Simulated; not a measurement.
## Single-point calculation, with input and output: CH₄FOSi

System: CH₄FOSi, multiplicity 2.
Method: B3LYP/def2-SVP, UKS.

The geometry was optimised with PBE0/def2-SVP.

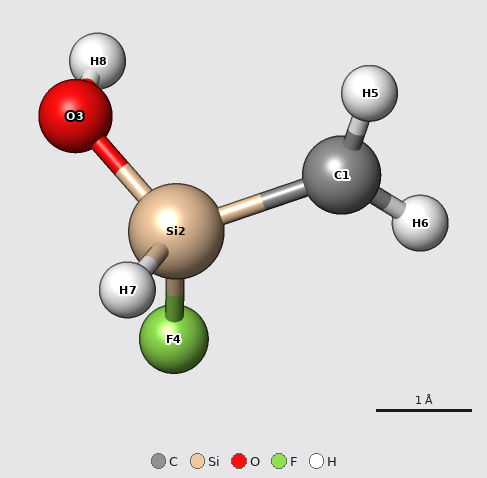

**Figure 1.** The structure as given in the input (ball-and-stick view, seen at a tilt; atoms are numbered from 1 in the order of the input). Bond lengths as drawn: C–H 1.10 Å, C–Si 1.84 Å, F–Si 1.63 Å, H–O 0.96 Å, H–Si 1.48 Å and O–Si 1.65 Å.

## Key numbers

```json
{"quantity": "outcome", "value": "converged"}
{"quantity": "total energy", "value": "−504.880984 hartree"}
{"quantity": "basis functions", "value": "80"}
{"quantity": "⟨S²⟩", "value": "0.753"}
{"quantity": "SCF solution under orbital rotations", "value": "stable"}
{"quantity": "hardware", "value": "1 thread of Intel Xeon @ 2.50GHz (Skylake/Cascade Lake), 32 GiB of memory available, shared host"}
{"quantity": "wall time", "value": "3.6 s"}
{"quantity": "peak memory", "value": "0.2 GiB"}
```

## The input
```yaml
crystal:
  periodic: [false, false, false]
  atoms:
    - {symbol: C, position_ang: [-0.935060, 0.321944, 0.419443]}
    - {symbol: Si, position_ang: [0.632475, -0.102849, -0.447324]}
    - {symbol: O, position_ang: [1.880633, -0.374830, 0.600241]}
    - {symbol: F, position_ang: [0.324751, -1.442476, -1.315398]}
    - {symbol: H, position_ang: [-0.993325, 1.108719, 1.180710]}
    - {symbol: H, position_ang: [-1.889667, -0.161174, 0.181352]}
    - {symbol: H, position_ang: [1.122525, 0.939642, -1.378684]}
    - {symbol: H, position_ang: [1.705568, -0.959276, 1.344061]}
basis:
  gaussian:
    orbitals: def2-SVP
magnetization:
  spin_polarized: true
  initial_magnetization: 1
hamiltonian:
  xc: {name: B3LYP}
```

Launched with:
```bash
dft run job.yaml --threads 1 --pin off --max-ram 3480MiB --events-out events.jsonl --progress --plain --runs-dir runs
```

## The program's output
```
Functional definition: B3LYP
  name "B3LYP"
  parameter a0 = 0.2
  parameter ax = 0.72
  parameter ac = 0.81
  exchange = (1 - a0 - ax)*slater_x + ax*b88_x + a0*exact_x
  correlation = (1 - ac)*vwn_rpa_c + ac*lyp_c
777 factors; integrals over basis functions are off by at most 1.2e-3 eV
mean field evaluation 1: about -13731.5346 eV, gradient 4.3e1 eV
mean field evaluation 2: about -13723.8866 eV, gradient 6.3e1 eV
mean field evaluation 4: about -13738.4263 eV, gradient 2.0e0 eV
mean field evaluation 8: about -13738.5110 eV, gradient 2.0e-1 eV
mean field evaluation 16: about -13738.5112 eV, gradient 4.6e-5 eV
mean field -13738.51123737 eV, -504.8809756758 hartree, gradient 4.7e-5 eV, S^2 0.753104; 0 other end points of the search recorded, 0 dependent functions left out
reference -13738.51145286 eV, -504.8809835951 hartree; 21, 20 occupied and 59, 60 virtual orbitals, 777 factors
Total energy: -13738.51145286 eV, -504.8809835951 hartree
```
